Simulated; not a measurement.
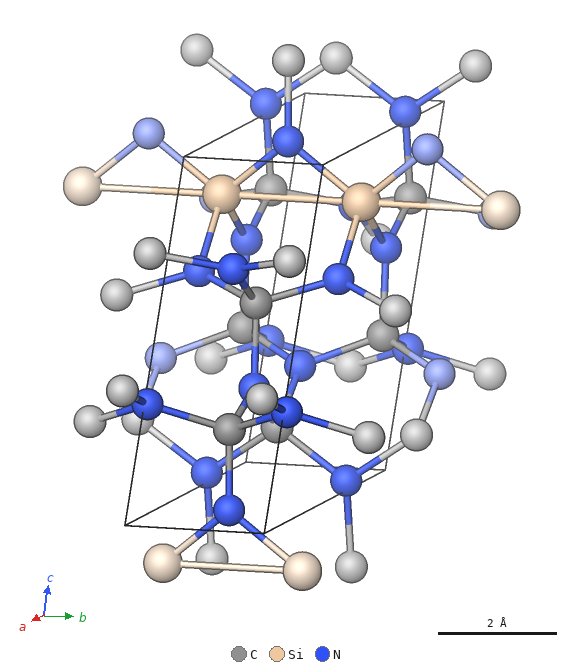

Ball-and-stick representation of a periodic structure, projected slightly off an axis. Atoms at the boundary of the conventional unit cell (the box) are drawn once for each face, edge or corner they touch. Bonded atoms from the next cells complete the picture, in fainter colours.

SiC5N8, space group Pm (No. 6), a = 6.555 Å, b = 2.493 Å, c = 6.647 Å, α = 90.00°, β = 118.76°, γ = 90.00°. Provenance: a structure type filled with these elements by a generator (whether the compound takes this form wasn't checked). Earlier steps of the study may have refined or changed the cell and positions. It was run through an electronic-structure code as a DFT input.

This one geometry was computed with an electronic-structure code (DFT, plane waves, PAW) at four levels of theory: r2SCAN, PBE, HSE06 and PBE0. It was relaxed beforehand with r2SCAN.

Which level gives the highest pressure at this volume, and what does that say about its equilibrium volume?

Highest: PBE (5.8 GPa), which points to the largest equilibrium volume. Lowest, with the smallest volume: HSE06 (-5.2 GPa) and PBE0 (-5.3 GPa). Levels within 0.5 GPa of each other can't be told apart.

How does the band gap change with the level of theory?

PBE: a gap of 2.81 eV, indirect; r2SCAN: a gap of 3.31 eV, indirect; HSE06: a gap of 4.28 eV, indirect; PBE0: a gap of 5.06 eV, indirect.

Collect the results in a table.

| level | cutoff (eV) | k-mesh of the run's cell | gap (eV) | pressure (GPa) |
| --- | --- | --- | --- | --- |
| r2SCAN | 500 | 4×10×4 | 3.31 | 0.0 |
| PBE | 420 | 4×10×4 | 2.81 | 5.8 |
| HSE06 | 420 | 4×6×4 | 4.28 | -5.2 |
| PBE0 | 420 | 4×6×4 | 5.06 | -5.3 |

Gaps are taken on the k-mesh, the band path or extra points of each run.

Wall-clock times with 14 atoms in the input: r2SCAN single point, 8.2 s; PBE band structure, 17 s; HSE06 single point, 80 s; PBE0 single point, 88 s. They ran on one NVIDIA H100 GPU, with 2 threads of AMD EPYC 7R13 (Zen 3). Each time covers all that its run computed. The hosts were shared, and the program was a development build.
